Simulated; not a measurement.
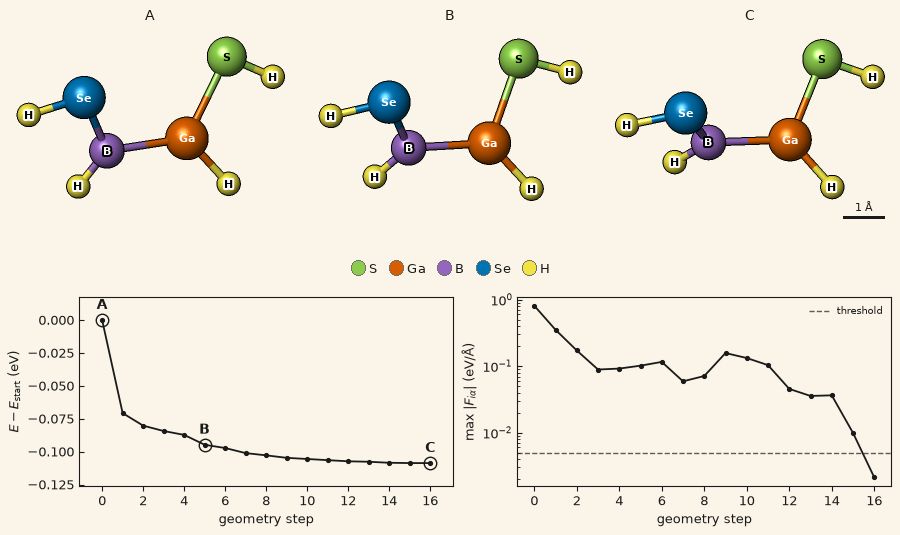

Frames of a relaxation of GaBH4SeS, marked on the history of the run. A ball-and-stick model, seen at a tilt.

The start comes from GFN2-xTB.

These are results of RKS PBE0-D4/def2-TZVP, not measurements.

Input
```yaml
crystal:
  periodic: [false, false, false]
  atoms:
    - {symbol: S, position_ang: [-0.862770, 1.693080, -1.730880]}
    - {symbol: Ga, position_ang: [0.432040, 0.953060, -0.059350]}
    - {symbol: B, position_ang: [0.395700, -1.037190, 0.631200]}
    - {symbol: Se, position_ang: [-1.216440, -1.885920, 0.287620]}
    - {symbol: H, position_ang: [-0.380460, 2.926660, -1.640730]}
    - {symbol: H, position_ang: [1.350460, 2.162670, 0.492090]}
    - {symbol: H, position_ang: [1.271150, -1.593040, 1.172430]}
    - {symbol: H, position_ang: [-0.989690, -3.219320, 0.847640]}
basis:
  gaussian: {orbitals: def2-TZVP}
hamiltonian: {xc: pbe0, dispersion: d4}
relax: {f_tol: 0.005, max_steps: 150}
```

Run as
```bash
dft run in.yaml --threads 4 --pin off --events-out ev --progress --plain --max-ram 10444MiB
```

**What happens along the run?**

The energy falls by 0.109 eV in 16 geometry steps. The largest force component goes from 0.81 to 0.0021 eV/Å. H7 moves most after the best rigid fit: 0.76 Å. Largest moves by element: H 0.76 Å, Se 0.57 Å, S 0.44 Å, B 0.22 Å, Ga 0.13 Å. Near-neighbour distances that change, for instance: Ga2–H6 1.616 → 1.567 Å, B3–Se4 1.854 → 1.897 Å, Ga2–B3 2.107 → 2.075 Å, S1–Ga2 2.240 → 2.211 Å. Among the angles between lasting bonds that change: S1–Ga2–B3 123.1° → 116.3°, Ga2–B3–Se4 112.7° → 119.5°, S1–Ga2–H6 109.6° → 114.8°. Among other motions, groups turn about Ga2–B3 by about 50°. Cost: 77 s on 4 threads of Arm Neoverse V2, on a shared host. From step 0 to 5: H7 moves most (0.33 Å), energy −0.095 eV. From step 5 to 16: H7 moves most (0.43 Å), energy −0.014 eV.

```csv
step,"E − E(0), eV","largest force component, eV/Å"
0,0.0000,0.8115
1,-0.0707,0.3529
2,-0.0802,0.1725
3,-0.0843,0.0892
4,-0.0872,0.0921
5,-0.0947,0.1019
6,-0.0972,0.1161
7,-0.1011,0.0593
8,-0.1028,0.0713
9,-0.1047,0.1578
10,-0.1056,0.1328
11,-0.1064,0.1038
12,-0.1073,0.0456
13,-0.1077,0.0357
14,-0.1084,0.0365
15,-0.1087,0.0099
16,-0.1087,0.0021
```
